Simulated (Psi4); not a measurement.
Field calculation, with input and output: BCl₂O

- system: BCl₂O, multiplicity 2
- method: DSD-PBEB95/6-311G*, UKS, dispersion VV10, in an applied electric field (Psi4 1.11)

The geometry comes from this level: PBE0-D4/def2-TZVP.

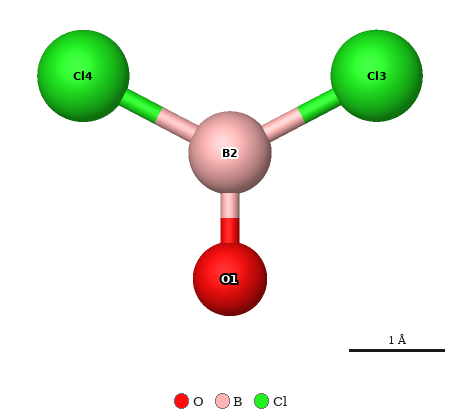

The input geometry (ball-and-stick view, seen on its broad side; atoms are numbered from 1 in the order of the input). Bond lengths as drawn: B–Cl 1.74 Å and B–O 1.33 Å.

## Input (job.py)
```python
import psi4

psi4.set_memory(1600000000)
psi4.set_num_threads(1)
psi4.set_output_file('bcl2o.out', False)

with open('bcl2o.xyz') as f:
    atoms = ''.join(f.readlines()[2:])
geom = psi4.geometry('0 2\n' + atoms + 'symmetry c1\nno_reorient\nno_com')

psi4.set_options({
    'reference': 'uks',
    'scf_type': 'df',
    'freeze_core': True,
    'perturb_h': True,
    'perturb_with': 'dipole',
    'perturb_dipole': [0.0, 0.002, 0.0],
})

E = psi4.energy('dsd-pbeb95-nl/6-311G*')
print(f'dsd-pbeb95-nl/6-311G* energy: {E:.10f} Eh')
```

## File bcl2o.xyz
```
4
BCl2O
O      0.159300    -1.173100    -0.780100
B      0.021500    -0.075700    -0.045700
Cl    -1.514200     0.187800     0.737800
Cl     1.388900     1.000900     0.067700
```

Machine: 1 thread of AMD EPYC (Zen 3), 192 GiB of memory available, shared host.

Launched with:
```bash
python job.py
```

## Output
```
Psi4 1.11 release

   => Loading Basis Set <=

    Name: 6-311G*
    Role: ORBITAL
    Keyword: BASIS

   => DSD-PBEB95-NL: Empirical Dispersion <=

         b =      12.500000
         c =       0.009300

         ---------------------------------------------------------
                                   SCF
                              UKS Reference
                        1 Threads,   1525 MiB Core
         ---------------------------------------------------------

  ==> Geometry <==

    Molecular point group: c1
    Full point group: C1

    Geometry (in Angstrom), charge = 0, multiplicity = 2:

       Center              X                  Y                   Z               Mass
    ------------   -----------------  -----------------  -----------------  -----------------
         O            0.159300000000    -1.173100000000    -0.780100000000    15.994914619570
         B            0.021500000000    -0.075700000000    -0.045700000000    11.009305360000
         CL          -1.514200000000     0.187800000000     0.737800000000    34.968852682000
         CL           1.388900000000     1.000900000000     0.067700000000    34.968852682000

  Running in c1 symmetry.

  Rotational constants: A =      0.24589  B =      0.10107  C =      0.07163 [cm^-1]
  Rotational constants: A =   7371.74632  B =   3030.11519  C =   2147.52585 [MHz]
  Nuclear repulsion =  171.653995213389436

  Charge       = 0
  Multiplicity = 2
  Electrons    = 47
  Nalpha       = 24
  Nbeta        = 23

  ==> Algorithm <==

  SCF Algorithm Type is DF.
  DIIS enabled.
  MOM disabled.
  Fractional occupation disabled.
  Guess Type is SAD.
  Energy threshold   = 1.00e-06
  Density threshold  = 1.00e-06
  Integral threshold = 1.00e-12

  ==> Primary Basis <==

  Basis Set: 6-311G*
    Blend: 6-311G*
    Number of shells: 40
    Number of basis functions: 88
    Number of Cartesian functions: 92
    Spherical Harmonics?: true
    Max angular momentum: 2

  ==> DFT Potential <==

   => LibXC <=

    Version 7.1.2

   => Composite Functional: DSD-PBEB95-NL <=

    DSD-PBEB95-NL (D3BJ parameters) VV10 SCS Double Hybrid Meta-GGA XC Functional

    Deriv               =              1
    GGA                 =           TRUE
    Meta                =           TRUE

    Exchange Hybrid     =           TRUE
    MP2 Hybrid          =           TRUE

   => Exchange Functionals <=

    0.3400     XC_GGA_X_PBE

   => Exact (HF) Exchange <=

    0.6600               HF

   => Correlation Functionals <=

    0.5500   XC_MGGA_C_BC95

   => MP2 Correlation <=

    MP2 SCS Hybrid      =           TRUE
    MP2 OS Alpha        =       0.460000
    MP2 SS Alpha        =       0.090000

   => LibXC Density Thresholds  <==

    XC_MGGA_C_BC95:  1.00E-14
    XC_GGA_X_PBE:  1.00E-15

   => VV10 Non-Local Parameters <=

    VV10 B              =     1.2500E+01
    VV10 C              =     9.3000E-03

   => Molecular Quadrature <=

    Radial Scheme          =       TREUTLER
    Pruning Scheme         =           NONE
    Nuclear Scheme         =       TREUTLER

    Blocking Scheme        =         OCTREE
    BS radius alpha        =              1
    Pruning alpha          =              1
    Radial Points          =             75
    Spherical Points       =            302
    Total Points           =          84523
    Total Blocks           =            711
    Max Points             =            256
    Max Functions          =             81
    Weights Tolerance      =       1.00E-15

   => Loading Basis Set <=

    Name: (6-311G* AUX)
    Role: JKFIT
    Keyword: DF_BASIS_SCF

  ==> Integral Setup <==

  DFHelper Memory: AOs need 0.024 GiB; user supplied 0.731 GiB.
  SCF_SUBTYPE=INCORE selected. In-core MEM_DF algorithm will be used.
  Using in-core AOs.

  ==> MemDFJK: Density-Fitted J/K Matrices <==

    J tasked:                   Yes
    K tasked:                   Yes
    wK tasked:                   No
    Memory [MiB]:               748
    Algorithm:                 Core
    Schwarz Cutoff:           1E-12
    Mask sparsity (%):       6.0950
    Fitting Condition:        1E-10

   => Auxiliary Basis Set <=

  Basis Set: (6-311G* AUX)
    Blend: CC-PVTZ-JKFIT
    Number of shells: 124
    Number of basis functions: 400
    Number of Cartesian functions: 482
    Spherical Harmonics?: true
    Max angular momentum: 4

  Cached 100.0% of DFT collocation blocks in 0.386 [GiB].

  Perturbing V by 0.002000 mu(y).
  Minimum eigenvalue in the overlap matrix is 1.4369016532E-02.
  Reciprocal condition number of the overlap matrix is 3.3339453360E-03.
    Using symmetric orthogonalization.

  ==> Pre-Iterations <==

  SCF Guess: Superposition of Atomic Densities via on-the-fly atomic UHF (no occupation information).

   -------------------------
    Irrep   Nso     Nmo
   -------------------------
     A         88      88
   -------------------------
    Total      88      88
   -------------------------

  ==> Iterations <==

                           Total Energy        Delta E     RMS |[F,P]|

   @DF-UKS iter SAD: -1019.05817662491643   -1.01906e+03   0.00000e+00
   @DF-UKS iter   1: -1019.28311083660799   -2.24934e-01   7.48156e-03 ADIIS/DIIS
   @DF-UKS iter   2: -1018.92051489967093    3.62596e-01   1.34132e-02 ADIIS/DIIS
   @DF-UKS iter   3: -1019.52540804693865   -6.04893e-01   1.97870e-03 ADIIS/DIIS
   @DF-UKS iter   4: -1019.55327387379407   -2.78658e-02   1.17440e-03 ADIIS/DIIS
   @DF-UKS iter   5: -1019.56547426955967   -1.22004e-02   5.08995e-04 ADIIS/DIIS
   @DF-UKS iter   6: -1019.56901060803125   -3.53634e-03   3.02252e-04 ADIIS/DIIS
   @DF-UKS iter   7: -1019.56934145644152   -3.30848e-04   7.45049e-05 DIIS
   @DF-UKS iter   8: -1019.56939712884071   -5.56724e-05   4.76069e-05 DIIS
   @DF-UKS iter   9: -1019.56941491595717   -1.77871e-05   6.24292e-06 DIIS
   @DF-UKS iter  10: -1019.56941552764317   -6.11686e-07   2.39866e-06 DIIS
   @DF-UKS iter  11: -1019.56941561563610   -8.79929e-08   1.32694e-06 DIIS
   @DF-UKS iter  12: -1019.56941565172963   -3.60935e-08   9.07004e-07 DIIS
  Energy and wave function converged.

  ==> Post-Iterations <==

   Electrons on quadrature grid:
      Nalpha   =   24.0000001022 ; deviation = 1.022e-07
      Nbeta    =   23.0000009408 ; deviation = 9.408e-07
      Ntotal   =   47.0000010430 ; deviation = 1.043e-06

   @Spin Contamination Metric:   7.003488433E-03
   @S^2 Expected:                7.500000000E-01
   @S^2 Observed:                7.570034884E-01
   @S   Expected:                5.000000000E-01
   @S   Observed:                5.000000000E-01

    Orbital Energies [Eh]
    ---------------------

    Alpha Occupied:

       1A   -103.462722     2A   -103.461177     3A    -20.061772
       4A    -10.126534     5A    -10.124925     6A     -7.720662
       7A     -7.719064     8A     -7.715778     9A     -7.715612
      10A     -7.714157    11A     -7.713992    12A     -7.376562
      13A     -1.294770    14A     -1.043791    15A     -1.017305
      16A     -0.660356    17A     -0.641735    18A     -0.582967
      19A     -0.559841    20A     -0.502655    21A     -0.457074
      22A     -0.455380    23A     -0.437417    24A     -0.424336

    Alpha Virtual:

      25A      0.053430    26A      0.111966    27A      0.189862
      28A      0.211669    29A      0.281123    30A      0.285312
      31A      0.307330    32A      0.330636    33A      0.357610
      34A      0.370154    35A      0.379955    36A      0.404104
      37A      0.423841    38A      0.547225    39A      0.667089
      40A      0.755218    41A      0.820236    42A      0.829829
      43A      0.914360    44A      0.914982    45A      0.952947
      46A      0.955361    47A      0.980233    48A      0.984080
      49A      1.011865    50A      1.014291    51A      1.091060
      52A      1.157918    53A      1.223278    54A      1.277462
      55A      1.355194    56A      1.395851    57A      1.455029
      58A      1.550181    59A      1.700197    60A      1.863171
      61A      2.300711    62A      2.307590    63A      2.320596
      64A      2.335556    65A      2.340117    66A      2.416121
      67A      2.553969    68A      2.609136    69A      2.921938
      70A      2.985484    71A      3.244219    72A      3.302370
      73A      3.562369    74A      5.048690    75A      5.065911
      76A      5.429671    77A     10.008414    78A     10.100357
      79A     14.762120    80A     25.887796    81A     25.900442
      82A     25.913482    83A     25.947921    84A     26.346252
      85A     26.437709    86A     50.657650    87A    217.628875
      88A    217.726844

    Beta Occupied:

       1A   -103.462064     2A   -103.460512     3A    -20.030252
       4A    -10.125877     5A    -10.124262     6A     -7.718839
       7A     -7.717224     8A     -7.715501     9A     -7.714465
      10A     -7.713878    11A     -7.712827    12A     -7.378525
      13A     -1.188794    14A     -1.034466    15A     -1.011427
      16A     -0.635610    17A     -0.567165    18A     -0.545615
      19A     -0.533296    20A     -0.444391    21A     -0.441502
      22A     -0.436600    23A     -0.426389

    Beta Virtual:

      24A     -0.081767    25A      0.056934    26A      0.113814
      27A      0.206526    28A      0.217755    29A      0.283539
      30A      0.287349    31A      0.306891    32A      0.333277
      33A      0.358191    34A      0.370687    35A      0.381840
      36A      0.403029    37A      0.454756    38A      0.556190
      39A      0.667510    40A      0.767265    41A      0.823836
      42A      0.848267    43A      0.915922    44A      0.934292
      45A      0.957863    46A      0.965721    47A      0.981733
      48A      0.986783    49A      1.017085    50A      1.018430
      51A      1.154140    52A      1.167305    53A      1.224750
      54A      1.283382    55A      1.357424    56A      1.417704
      57A      1.463253    58A      1.562638    59A      1.710037
      60A      1.861332    61A      2.305293    62A      2.309177
      63A      2.320964    64A      2.336383    65A      2.346224
      66A      2.421274    67A      2.562235    68A      2.610532
      69A      3.022175    70A      3.069011    71A      3.264379
      72A      3.385104    73A      3.604298    74A      5.074711
      75A      5.179243    76A      5.451529    77A     10.009454
      78A     10.101348    79A     14.760529    80A     25.888129
      81A     25.900790    82A     25.914176    83A     25.948942
      84A     26.347624    85A     26.438714    86A     50.680269
      87A    217.629321    88A    217.727290

    Final Occupation by Irrep:
              A
    DOCC [    23 ]
    SOCC [     1 ]
    NA   [    24 ]
    NB   [    23 ]

  @DF-UKS Final Energy: -1019.56941565172963

   => Energetics <=

    Nuclear Repulsion Energy =            171.6539952133894360
    One-Electron Energy =               -1748.2767672378802217
    Two-Electron Energy =                 580.8350323344316166
    DFT Exchange-Correlation Energy =     -23.8508151811308480
    Empirical Dispersion Energy =           0.0000000000000000
    VV10 Nonlocal Energy =                  0.0691392194605077
    Total Energy =                      -1019.5694156517296278

  UHF NO Occupations:
  HONO-2 :   22  A 1.9991150
  HONO-1 :   23  A 1.9985900
  HONO-0 :   24  A 1.0000000
  LUNO+0 :   25  A 0.0014100
  LUNO+1 :   26  A 0.0008850
  LUNO+2 :   27  A 0.0008699
  LUNO+3 :   28  A 0.0002213

Computation Completed

Properties will be evaluated at   0.000000,   0.000000,   0.000000 [a0]

Properties computed using the SCF density matrix

 Multipole Moments:

 ------------------------------------------------------------------------------------
     Multipole            Electronic (a.u.)      Nuclear  (a.u.)        Total (a.u.)
 ------------------------------------------------------------------------------------

 L = 1.  Multiply by 2.5417464519 to convert [e a0] to [Debye]
 Dipole X            :          1.3963502           -1.4138931           -0.0175429
 Dipole Y            :        -19.7357695           19.7374335            0.0016640
 Dipole Z            :        -13.6188277           13.6517595            0.0329318
 Magnitude           :                                                    0.0373500

 ------------------------------------------------------------------------------------

	total time  =         45 seconds =       0.75 minutes

   => Loading Basis Set <=

    Name: (6-311G* AUX)
    Role: RIFIT
    Keyword: DF_BASIS_MP2

	 --------------------------------------------------------
	                          DF-MP2
	      2nd-Order Density-Fitted Moller-Plesset Theory
	              UMP2 Wavefunction,   1 Threads

	 --------------------------------------------------------

	 --------------------------------------------------------
	                 NBF =    88, NAUX =   406
	 --------------------------------------------------------
	   CLASS    FOCC     OCC    AOCC    AVIR     VIR    FVIR
	   ALPHA      12      24      12      64      64       0
	    BETA      12      23      11      65      65       0
	 --------------------------------------------------------

	-----------------------------------------------------------
	 ==================> DF-MP2 Energies <====================
	-----------------------------------------------------------
	 Reference Energy          =   -1019.5694156517296278 [Eh]
	 Singles Energy            =      -0.0000000000000000 [Eh]
	 Same-Spin Energy          =      -0.1613360997347522 [Eh]
	 Opposite-Spin Energy      =      -0.4307195637982013 [Eh]
	 Correlation Energy        =      -0.5920556635329535 [Eh]
	 Total Energy              =   -1020.1614713152625882 [Eh]
	-----------------------------------------------------------
	 ================> DF-SCS-MP2 Energies <==================
	-----------------------------------------------------------
	 SCS Same-Spin Scale       =       0.0900000000000000 [-]
	 SCS Opposite-Spin Scale   =       0.4600000000000000 [-]
	 SCS Same-Spin Energy      =      -0.0145202489761277 [Eh]
	 SCS Opposite-Spin Energy  =      -0.1981309993471726 [Eh]
	 SCS Correlation Energy    =      -0.5706421764694255 [Eh]
	 SCS Total Energy          =   -1020.1400578281990192 [Eh]
	-----------------------------------------------------------

    DSD-PBEB95-NL Energy Summary
    ----------------------------
    DFT Reference Energy                  = -1019.5694156517296278
    Scaled MP2 Correlation                =    -0.2126512483233003
    @Final double-hybrid DFT total energy = -1019.7820669000528824

	total time  =          0 seconds =       0.00 minutes
```

## Standard output
```
dsd-pbeb95-nl/6-311G* energy: -1019.7820669001 Eh
```

## Key numbers

```csv
quantity,value
outcome,converged
total energy,−1019.782067 hartree
SCF energy,−1019.569416 hartree
basis functions,88
⟨S²⟩,0.757
wall time,47 s
peak memory,0.62 GiB
```
